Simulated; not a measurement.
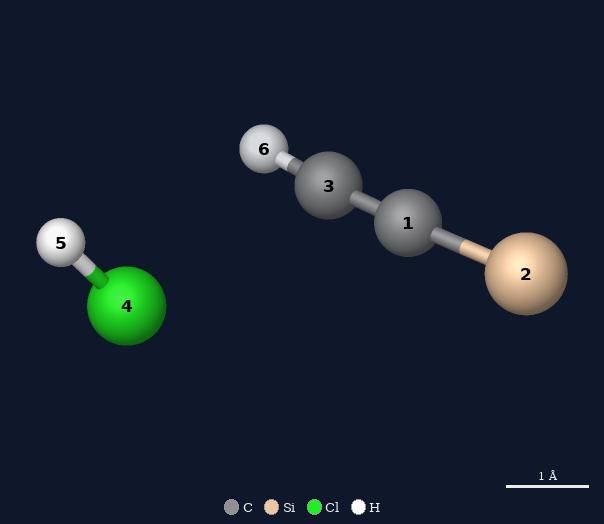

The atoms are numbered. Charge +1, singlet. Computed geometry: PBE-D4/def2-SVP optimisation. No frequency run is at hand to confirm it as a minimum.

What are the angles Si2–C1–C3, C1–C3–H6?

| angle | degrees |
| --- | --- |
| Si2–C1–C3 | 176.9 |
| C1–C3–H6 | 175.2 |

Time and hardware: the calculation behind this (6 atoms in its input) needed 52 s (wall time) on 2 threads of Arm Neoverse V2. The host was shared with other jobs. The program was a development build.
